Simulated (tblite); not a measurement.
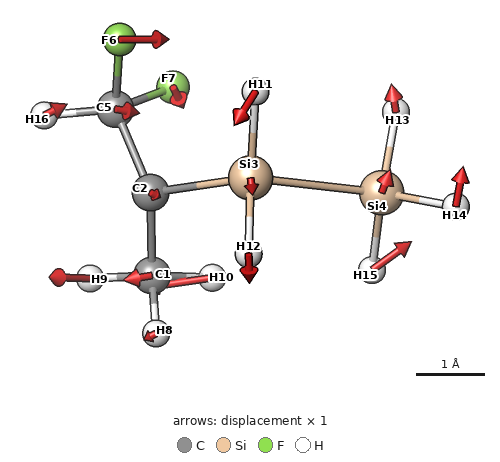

This is a relaxation of C3H9F2Si2 (multiplicity 2). The starting structure is drawn; red arrows show the displacements, at their true length. The two geometries are superimposed by the best rigid fit.

A ball-and-stick model, seen at a tilt.

Theory: GFN2-xTB geometry optimisation, gas phase (tblite 0.8.0). 

**What did the optimiser do to the structure, and how much energy did it gain?**

H10 moves most after the best rigid fit: 1.09 Å. By element the largest moves are H 1.09 Å, F 0.87 Å, C 0.47 Å, Si 0.40 Å. Among the contacts that change: Si3–Si4 2.251 → 2.340 Å, C5–F7 1.411 → 1.383 Å, C5–F6 1.383 → 1.359 Å, C1–H8 1.109 → 1.086 Å. Bond angles that change, for instance: C1–C2–Si3 114.6° → 125.2°, Si4–Si3–H12 105.2° → 113.0°, F7–C5–H16 111.4° → 105.6°. Among other motions, groups turn about C1–C2 by about 35°. Over 128 geometry steps the energy falls by 9.73 kcal/mol. The run took 0.76 s on 1 thread of Arm Neoverse V2, on a shared host.
